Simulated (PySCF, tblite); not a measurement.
# C5H10BBrO2: geometry, infrared bands and NMR shifts

Wanted: the infrared bands and NMR shifts of C5H10BBrO2 (`CO/C=C(/C)COBBr`), by calculation.

Programs: tblite 0.8.0 and PySCF 2.14.0, with density-fitted response routines of our own. Each step states its level of theory. These are calculated values for one molecule in the gas phase, unless marked as measured. Atoms count from 0, in the outputs and in this text.

## 1. The starting structure

19 atoms, charge 0, multiplicity 1; geometry from: force field or distance geometry start.

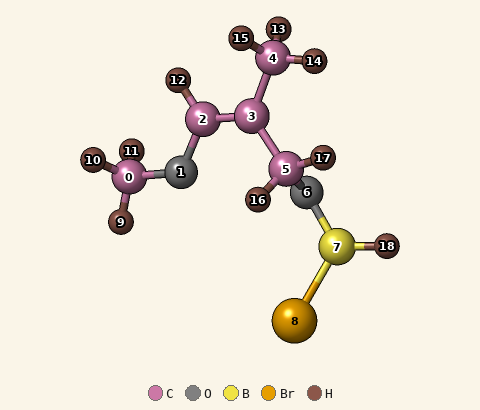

The starting geometry (carbon pink, oxygen grey, boron yellow, bromine amber, hydrogen brown), atoms numbered; sticks join atoms by distance.

## 2. Geometry optimisation with GFN2-xTB

What the job is given:

```
{"job": {"kind": "relax", "xc": "GFN2-xTB", "basis": "xTB"}, "charge": 0, "multiplicity": 1}
C     -2.411900     1.489500    -0.893600
O     -1.196600     0.863600    -0.577000
C     -1.146500    -0.416400     0.010700
C      0.009900    -0.989300     0.303500
C      0.000800    -2.372300     0.931100
C      1.310600    -0.292800     0.035800
O      1.403800     0.850700     0.861000
B      2.639200     1.589700     0.535300
Br     2.586200     3.050800    -0.824700
H     -2.216000     2.487100    -1.330100
H     -2.982600     0.877600    -1.632700
H     -3.037100     1.621900     0.025700
H     -2.092200    -0.930700     0.218100
H     -0.561000    -2.353400     1.875800
H      1.026100    -2.722500     1.140600
H     -0.484500    -3.087200     0.239900
H      1.337600    -0.015700    -1.041300
H      2.165500    -0.989700     0.239200
H      3.638900     1.348300     1.107400
```

Started as:

```sh
$ OMP_NUM_THREADS=1 python probes_run.py task.json out
```

One launch serves the whole session: the jobs run in the order shown.

Standard output:

```text
step      E/eV     max force
  0    -796.30945    3.618
  1    -796.64992    2.143
  2    -796.76512    2.367
  3    -796.84474    0.649
  4    -796.87922    0.312
  5    -796.89398    0.367
  6    -796.90689    0.387
  7    -796.92878    0.397
  8    -796.94188    0.298
  9    -796.95283    0.264
 10    -796.96349    0.326
 11    -796.97720    0.427
 12    -796.99497    0.459
 13    -797.01632    0.391
 14    -797.03893    0.372
 15    -797.06181    0.345
 16    -797.08854    0.381
 17    -797.12143    0.455
 18    -797.15522    0.472
 19    -797.19172    0.547
 20    -797.22122    0.750
 21    -797.27277    0.608
 22    -797.32314    0.543
 23    -797.37934    0.887
 24    -797.43291    0.871
 25    -797.48820    0.747
 26    -797.53609    0.811
 27    -797.57023    0.477
 28    -797.60162    0.425
 29    -797.63532    0.414
 30    -797.65998    0.543
 31    -797.68649    0.486
 32    -797.70884    0.473
 33    -797.72588    0.361
 34    -797.73821    0.249
 35    -797.74947    0.239
 36    -797.75966    0.222
 37    -797.76576    0.148
 38    -797.76855    0.107
 39    -797.77024    0.095
 40    -797.77184    0.097
 41    -797.77373    0.085
 42    -797.77511    0.085
 43    -797.77640    0.084
 44    -797.77766    0.072
 45    -797.77887    0.088
 46    -797.78012    0.097
 47    -797.78184    0.096
 48    -797.78454    0.142
 49    -797.78816    0.153
 50    -797.79148    0.124
 51    -797.79376    0.103
 52    -797.79548    0.085
 53    -797.79712    0.082
 54    -797.79872    0.091
 55    -797.79980    0.062
 56    -797.80042    0.060
 57    -797.80092    0.059
 58    -797.80145    0.055
 59    -797.80193    0.048
 60    -797.80231    0.047
 61    -797.80273    0.052
 62    -797.80335    0.070
 63    -797.80433    0.087
 64    -797.80565    0.115
 65    -797.80722    0.124
 66    -797.80913    0.121
 67    -797.81171    0.118
 68    -797.81559    0.140
 69    -797.82068    0.163
 70    -797.80068    0.785
 71    -797.82466    0.145
 72    -797.82679    0.107
 73    -797.83167    0.220
 74    -797.83356    0.099
 75    -797.83571    0.073
 76    -797.83685    0.066
 77    -797.83801    0.074
 78    -797.83895    0.072
 79    -797.83975    0.053
 80    -797.84025    0.054
 81    -797.84079    0.054
 82    -797.84136    0.057
 83    -797.84180    0.050
 84    -797.84213    0.055
 85    -797.84249    0.047
 86    -797.84303    0.047
 87    -797.84353    0.040
 88    -797.84390    0.043
 89    -797.84417    0.046
 90    -797.84441    0.036
 91    -797.84461    0.028
 92    -797.84475    0.026
 93    -797.84484    0.022
 94    -797.84492    0.018
 95    -797.84499    0.018
 96    -797.84506    0.019
 97    -797.84515    0.022
 98    -797.84528    0.028
 99    -797.84549    0.034
100    -797.84572    0.030
101    -797.84589    0.023
102    -797.84599    0.019
103    -797.84605    0.018
104    -797.84611    0.021
105    -797.84620    0.025
106    -797.84630    0.024
107    -797.84638    0.022
108    -797.84646    0.021
109    -797.84655    0.021
110    -797.84668    0.021
111    -797.84686    0.024
112    -797.84707    0.032
113    -797.84724    0.030
114    -797.84741    0.028
115    -797.84757    0.031
116    -797.84774    0.034
117    -797.84788    0.024
118    -797.84798    0.017
119    -797.84807    0.025
120    -797.84815    0.030
121    -797.84831    0.033
122    -797.84851    0.035
123    -797.84875    0.031
124    -797.84900    0.033
125    -797.84913    0.029
126    -797.84918    0.023
127    -797.84922    0.015
128    -797.84925    0.011
129    -797.84928    0.011
130    -797.84932    0.014
131    -797.84936    0.015
132    -797.84942    0.019
133    -797.84951    0.021
134    -797.84965    0.033
135    -797.84991    0.043
136    -797.85032    0.046
137    -797.85084    0.045
138    -797.85135    0.046
139    -797.85177    0.039
140    -797.85210    0.036
141    -797.85226    0.055
142    -797.85253    0.044
143    -797.85270    0.036
144    -797.85286    0.026
145    -797.85305    0.028
146    -797.85337    0.049
147    -797.85395    0.077
148    -797.85468    0.088
149    -797.85549    0.071
150    -797.85601    0.122
151    -797.85709    0.074
152    -797.85797    0.048
153    -797.85894    0.043
154    -797.85975    0.067
155    -797.86027    0.051
156    -797.86060    0.044
157    -797.86080    0.025
158    -797.86095    0.025
159    -797.86105    0.020
160    -797.86114    0.016
161    -797.86122    0.021
162    -797.86130    0.026
163    -797.86143    0.030
164    -797.86164    0.038
165    -797.86194    0.038
166    -797.86229    0.043
167    -797.86268    0.051
168    -797.86310    0.046
169    -797.86356    0.058
170    -797.86401    0.058
171    -797.86433    0.052
172    -797.86454    0.049
173    -797.86468    0.030
174    -797.86480    0.024
175    -797.86489    0.018
176    -797.86495    0.019
177    -797.86500    0.017
178    -797.86505    0.016
179    -797.86509    0.014
180    -797.86514    0.016
181    -797.86518    0.016
182    -797.86522    0.013
183    -797.86525    0.012
184    -797.86527    0.011
185    -797.86530    0.010
186    -797.86532    0.011
187    -797.86534    0.008
```

Step by step: (not every step is listed)

| step | energy from step 0 (eV) | largest force (eV/Å) |
| --- | --- | --- |
| 0 | 0.0000 | 3.6184 |
| 1 | -0.3405 | 2.1426 |
| 2 | -0.4557 | 2.3671 |
| 3 | -0.5353 | 0.6485 |
| 4 | -0.5698 | 0.3124 |
| 5 | -0.5845 | 0.3673 |
| 6 | -0.5974 | 0.3874 |
| 7 | -0.6193 | 0.3967 |
| 8 | -0.6324 | 0.2985 |
| 25 | -1.1788 | 0.7468 |
| 42 | -1.4657 | 0.0854 |
| 59 | -1.4925 | 0.0483 |
| 76 | -1.5274 | 0.0660 |
| 93 | -1.5354 | 0.0223 |
| 110 | -1.5372 | 0.0206 |
| 127 | -1.5398 | 0.0153 |
| 144 | -1.5434 | 0.0260 |
| 161 | -1.5518 | 0.0213 |
| 178 | -1.5556 | 0.0159 |
| 182 | -1.5558 | 0.0132 |
| 183 | -1.5558 | 0.0122 |
| 184 | -1.5558 | 0.0112 |
| 185 | -1.5559 | 0.0104 |
| 186 | -1.5559 | 0.0110 |
| 187 | -1.5559 | 0.0081 |

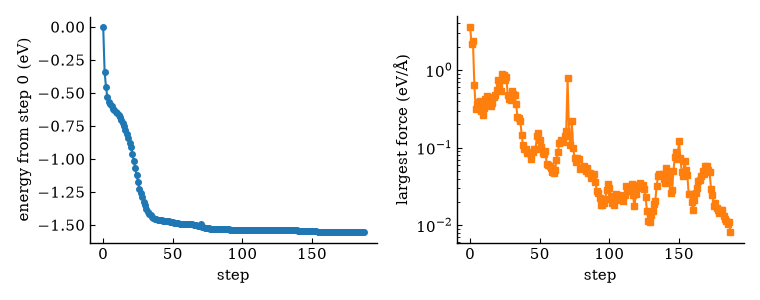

Energy and largest force along the relaxation.

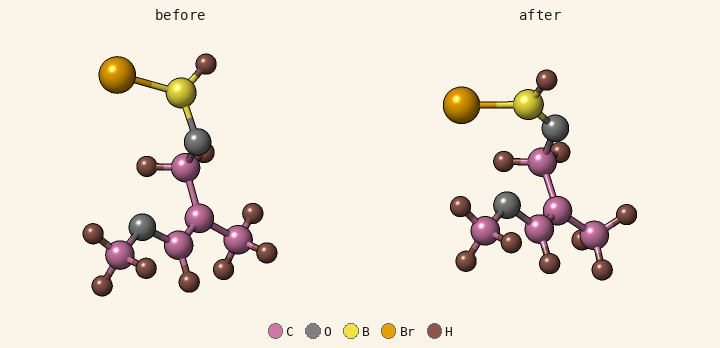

Before and after, at one scale.

Distances of close pairs at the start and the end, largest changes first:

| bond | before (Å) | after (Å) | change (Å) |
| --- | --- | --- | --- |
| O6–B7 | 1.476 | 1.307 | -0.169 |
| B7–Br8 | 1.997 | 1.895 | -0.102 |
| O1–C2 | 1.409 | 1.360 | -0.049 |
| C5–H17 | 1.122 | 1.094 | -0.028 |
| C0–H11 | 1.120 | 1.095 | -0.024 |
| C3–C4 | 1.519 | 1.495 | -0.023 |
| C0–H10 | 1.116 | 1.094 | -0.022 |
| C0–H9 | 1.106 | 1.088 | -0.018 |

The end geometry stands in the next job.

## 3. Vibrational analysis with GFN2-xTB

What the job is given:

```
{"job": {"kind": "ir", "xc": "GFN2-xTB", "basis": "xTB"}, "charge": 0, "multiplicity": 1}
C     -2.015530     1.678369    -0.606960
O     -0.825119     0.975956    -0.341795
C     -0.967813    -0.283399     0.152075
C      0.073133    -1.105103     0.276089
C     -0.043572    -2.478109     0.857245
C      1.445162    -0.629692    -0.135427
O      1.836346     0.464814     0.678122
B      1.953545     1.723752     0.347302
Br     1.804510     2.362916    -1.430054
H     -1.714189     2.645467    -1.005322
H     -2.624863     1.156066    -1.351016
H     -2.603955     1.821800     0.305847
H     -1.968760    -0.577303     0.447766
H     -1.075883    -2.704340     1.109200
H      0.561711    -2.559069     1.759677
H      0.315374    -3.220965     0.145115
H      1.437378    -0.329423    -1.192225
H      2.186514    -1.420180     0.012440
H      2.216208     2.487693     1.196860
```

Standard output:

```text
mode    cm-1     km/mol
  1      27.8      1.61
  2      50.5      1.00
  3      65.6      2.46
  4     112.1      2.29
  5     139.1      2.05
  6     155.1      1.77
  7     165.6      0.99
  8     186.1      7.98
  9     283.2      3.26
 10     308.3      3.36
 11     349.4     12.18
 12     413.2     13.31
 13     436.4      7.99
 14     515.9      5.91
 15     567.2      9.76
 16     659.5     19.37
 17     721.8     91.58
 18     828.4      0.19
 19     891.8      2.87
 20     930.9      9.71
 21     970.8     17.97
 22    1001.1     22.79
 23    1039.9      6.07
 24    1052.9      4.96
 25    1089.9    166.45
 26    1129.9      2.97
 27    1138.5     48.21
 28    1190.7    123.07
 29    1215.2     84.45
 30    1254.4     11.65
 31    1304.2     62.90
 32    1320.2     53.39
 33    1368.6    311.67
 34    1403.2      1.55
 35    1407.5      2.87
 36    1447.2     19.40
 37    1465.5      5.76
 38    1475.4      8.36
 39    1477.4      5.32
 40    1485.9      3.90
 41    1722.0     63.00
 42    2625.3    107.62
 43    2891.9     24.83
 44    2931.2     40.20
 45    2950.4     44.01
 46    2957.5     18.01
 47    2996.6     23.20
 48    3012.0     26.64
 49    3026.6     39.96
 50    3036.4     16.17
 51    3051.1     38.03
```

The strongest bands and the atoms that carry them (share of the mass-weighted mode):

| cm⁻¹ | km/mol | atoms |
| --- | --- | --- |
| 722 | 91.6 | H18 71 %, B7 27 % |
| 1090 | 166.4 | H18 73 %, O6 11 % |
| 1191 | 123.1 | H17 25 %, O1 17 %, C3 16 %, H16 13 % |
| 1215 | 84.5 | O1 25 %, H17 19 %, C2 17 % |
| 1304 | 62.9 | H16 41 %, H12 17 %, H17 14 % |
| 1369 | 311.7 | O6 35 %, B7 34 %, H17 15 % |
| 1722 | 63.0 | C3 51 %, C2 44 % |
| 2625 | 107.6 | H18 92 % |

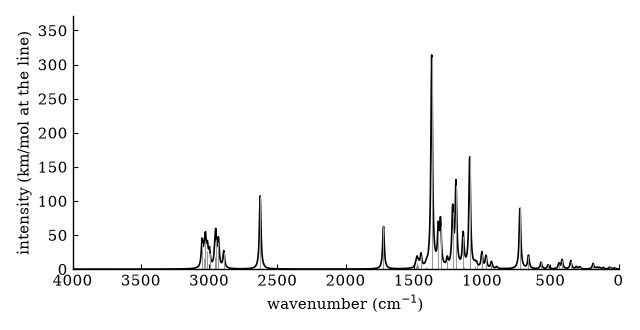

The infrared spectrum from these modes, unscaled. Lines are broadened to a width of 14 cm⁻¹ (Lorentzian).

## 4. Shielding tensors: PBE0/pcSseg-1

The job, as its differences from that of step 3:

```diff
@@ -1,2 +1,2 @@
-{"job": {"kind": "ir", "xc": "GFN2-xTB", "basis": "xTB"}, "charge": 0, "multiplicity": 1}
+{"job": {"kind": "nmr", "xc": "PBE0", "basis": "pcSseg-1"}, "charge": 0, "multiplicity": 1}
 C     -2.015530     1.678369    -0.606960
```

Level: GIAO PBE0/pcSseg-1 NMR shielding, non-relativistic, gas phase.

Standard output:

```text
coarse grid: 73496 points
cycle   1  E = -2944.8873196280  dE =  5.061e-02  |g| = 9.920e-01  |ddm| = 3.941e+00
cycle   2  E = -2944.7553241074  dE =  1.320e-01  |g| = 1.177e+00  |ddm| = 1.395e+00
cycle   3  E = -2944.9807545385  dE = -2.254e-01  |g| = 2.878e-01  |ddm| = 1.044e+00
cycle   4  E = -2944.9947640001  dE = -1.401e-02  |g| = 5.976e-02  |ddm| = 2.151e-01
cycle   5  E = -2944.9953873092  dE = -6.233e-04  |g| = 2.078e-02  |ddm| = 6.105e-02
cycle   6  E = -2944.9954599414  dE = -7.263e-05  |g| = 5.718e-03  |ddm| = 1.571e-02
cycle   7  E = -2944.9954655488  dE = -5.607e-06  |g| = 1.317e-03  |ddm| = 4.921e-03
final grid: 156464 points
cycle   8  E = -2944.9955899424  dE =  3.549e-07  |g| = 1.970e-03  |ddm| = 3.489e-03
cycle   9  E = -2944.9955884228  dE =  1.520e-06  |g| = 3.361e-03  |ddm| = 4.280e-03
cycle  10  E = -2944.9955907278  dE = -2.305e-06  |g| = 3.326e-04  |ddm| = 2.797e-03
cycle  11  E = -2944.9955907538  dE = -2.592e-08  |g| = 3.509e-05  |ddm| = 3.089e-04
cycle  12  E = -2944.9955907540  dE = -2.474e-10  |g| = 1.096e-05  |ddm| = 3.553e-05
converged SCF energy = -2944.9955907540

GIAO shielding tensors (ppm)
atom      isotropic    diamagn.    paramagn.     s11        s22        s33       span
  0 C      128.094     243.364    -115.270     97.322    102.335    184.627     87.305
  1 O      229.522     403.712    -174.189    124.080    268.653    295.834    171.754
  2 C       32.981     254.806    -221.825    -53.035     71.874     80.103    133.138
  3 C       68.522     264.836    -196.313    -25.629     79.212    151.983    177.612
  4 C      166.108     244.212     -78.105    152.775    158.201    187.347     34.571
  5 C      118.478     246.030    -127.552     88.106    113.514    153.814     65.708
  6 O      129.020     395.568    -266.548    -46.727     96.117    337.670    384.397
  7 B       63.617     192.764    -129.147     41.541     58.632     90.678     49.137
  8 Br    2390.189    3126.923    -736.733   1765.019   2681.057   2724.491    959.472
  9 H       27.677      29.215      -1.538     22.635     27.409     32.988     10.353
 10 H       28.155      29.041      -0.886     24.544     25.368     34.554     10.010
 11 H       28.084      28.921      -0.837     24.389     25.361     34.503     10.114
 12 H       25.514      34.037      -8.523     22.526     25.305     28.712      6.186
 13 H       30.107      29.469       0.638     25.785     28.711     35.827     10.042
 14 H       29.513      28.352       1.161     24.991     27.950     35.598     10.607
 15 H       29.833      28.318       1.515     25.460     27.911     36.128     10.668
 16 H       25.774      31.700      -5.926     21.558     26.148     29.614      8.056
 17 H       27.705      30.564      -2.859     23.031     27.496     32.589      9.559
 18 H       26.270      28.955      -2.685     22.081     24.897     31.830      9.749
```

Run time: 92 s. Hardware: 1 thread of Arm Neoverse N1, shared host; peak memory 1 GiB.

Shifts follow as δ = σ(reference) − σ, with reference shieldings (ppm) from runs at the same level and on the same kind of geometry: ¹H TMS 31.72, ¹³C TMS 186.9, ¹⁷O H2O 336.1, ¹¹B BF3·OEt2 100.1, ⁷⁹Br HBr 2622. The references are single molecules in the gas phase, so shifts against H2O, NH3, PH3, H3PO4 or CFCl3 are not on the usual liquid scales and can be off by tens of ppm. Atoms listed in one row are averaged.

| atoms | environment | σ (ppm) | δ (ppm) | δ scaled to CDCl3 |
| --- | --- | --- | --- | --- |
| C2 | alkene carbon bearing oxygen | 33.0 | 153.9 | 148.3 |
| C3 | β carbon of an enol-ether or enamine type C=C | 68.5 | 118.4 | 113.6 |
| C5 | allylic sp3 CH2 bonded to O | 118.5 | 68.4 | 64.9 |
| C0 | methyl carbon bonded to O | 128.1 | 58.8 | 55.5 |
| C4 | allylic methyl carbon | 166.1 | 20.8 | 18.4 |
| H12 | hydrogen on an alkene carbon bearing oxygen | 25.51 | 6.20 | 5.95 |
| H18 | hydrogen on a boron bonded to Br, O | 26.27 | 5.45 | – |
| H16, H17 | hydrogen on an allylic sp3 CH2 bonded to O | 26.74 | 4.98 | 4.80 |
| H9, H10, H11 | hydrogen on a methyl carbon bonded to O | 27.97 | 3.74 | 3.64 |
| H13, H14, H15 | hydrogen on an allylic methyl carbon | 29.82 | 1.90 | 1.90 |
| O6 | oxygen bonded to C, B | 129.0 | 207.1 | – |
| O1 | ether oxygen | 229.5 | 106.6 | – |
| B7 | boron bonded to Br, O, H | 63.6 | 36.5 | – |
| Br8 | bromine bonded to B | 2390 | 232 | – |

The scaled column applies a straight-line fit of computed shieldings to shifts measured in CDCl3, with any fitted terms for Cl, Br or S neighbours (root-mean-square error 0.16 ppm for H, 1.9 ppm for C).

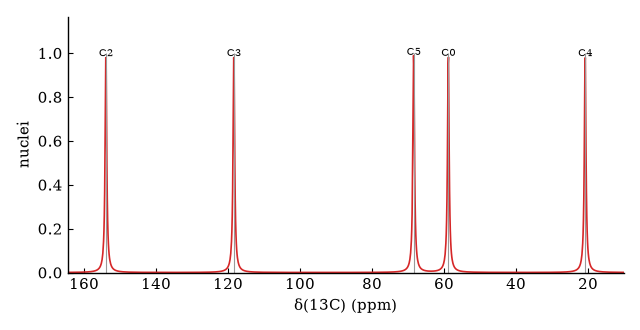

¹³C lines at the computed shifts, without couplings. Lines are broadened to a width of 0.53 ppm (Lorentzian).

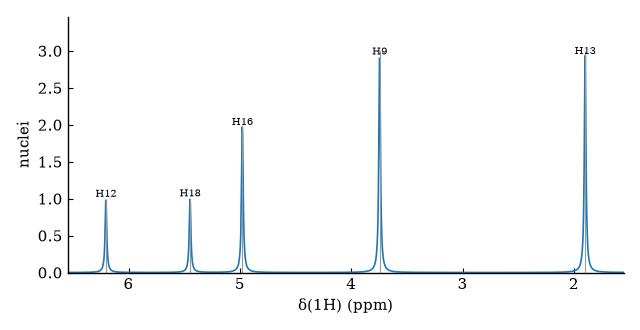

¹H lines at the computed shifts, without couplings. Lines are broadened to a width of 0.02 ppm (Lorentzian).

Charges from the same density, by scheme (e):

| atoms | Mulliken | IAO | Hirshfeld | ESP fit |
| --- | --- | --- | --- | --- |
| C0 | -0.02 | -0.20 | -0.03 | -0.27 |
| O1 | -0.49 | -0.33 | -0.10 | -0.02 |
| C2 | 0.27 | 0.04 | 0.01 | -0.17 |
| C3 | -0.49 | -0.06 | -0.03 | 0.00 |
| C4 | -0.14 | -0.42 | -0.12 | -0.51 |
| C5 | 0.16 | -0.06 | 0.01 | 0.16 |
| O6 | -0.45 | -0.34 | -0.15 | -0.28 |
| B7 | 0.42 | 0.14 | 0.15 | 0.19 |
| Br8 | -0.28 | -0.07 | -0.08 | -0.17 |

Hirshfeld charges:

C0 -0.03; O1 -0.10; C2 0.01; C3 -0.03; C4 -0.12; C5 0.01; O6 -0.15; B7 0.15; Br8 -0.08; H9 0.05; H10 0.04; H11 0.04; H12 0.05; H13 0.05; H14 0.05; H15 0.04; H16 0.03; H17 0.05; H18 -0.06

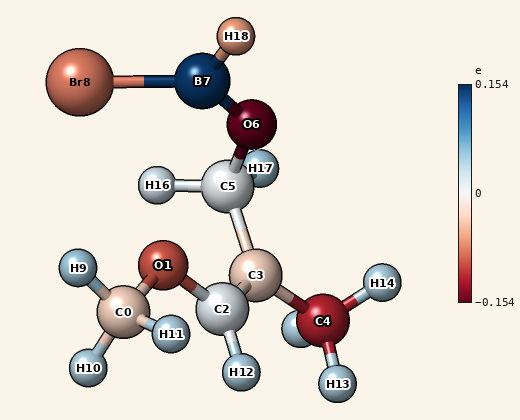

Hirshfeld charges, as colours on the atoms.

Mayer bond orders: C0–O1 0.90, O1–C2 1.00, C2–C3 1.82, C3–C4 1.09, C3–C5 1.03, C5–O6 0.86, O6–B7 1.30, B7–Br8 1.02.

## 5. Summary of results

| quantity | value |
| --- | --- |
| strongest single infrared mode (GFN2-xTB) | 1369 cm⁻¹, 312 km/mol |
| zero-point energy (GFN2-xTB) | 91.8 kcal/mol |
| ¹³C shifts against TMS (PBE0/pcSseg-1) | 153.9, 118.4, 68.4, 58.8, 20.8 ppm |
| ¹H shifts against TMS (PBE0/pcSseg-1, means over atoms taken as alike) | 6.20, 5.45, 4.98, 3.74, 1.90 ppm |
| ¹⁷O shifts against H2O (PBE0/pcSseg-1) | 207.1, 106.6 ppm |
| ¹¹B shifts against BF3·OEt2 (PBE0/pcSseg-1) | 36.5 ppm |
| ⁷⁹Br shifts against HBr (PBE0/pcSseg-1) | 232 ppm |

What this shows: Over 187 steps the energy fell by 1.556 eV; of the close pairs, O6–B7 changed most, 1.476 to 1.307 Å. No mode is imaginary among the 51: a minimum at this level. The strongest single mode, at 1369 cm⁻¹, is carried by O6, B7, H17. Unscaled tight-binding wavenumbers are off by several per cent, some by more. Its intensities can rank the bands wrongly. The most deshielded carbon is C2 (alkene carbon bearing oxygen), at 153.9 ppm: an sp2 carbon further deshielded by the attached heteroatom. The most deshielded hydrogen is H12 (hydrogen on an alkene carbon bearing oxygen), at 6.20 ppm: olefinic region. At PBE0/pcSseg-1: The widest tensor belongs to Br8: span 959 ppm, with a paramagnetic part of -737 ppm. Spin-orbit coupling is left out, which matters for shieldings and couplings at and beside the heavy atoms.
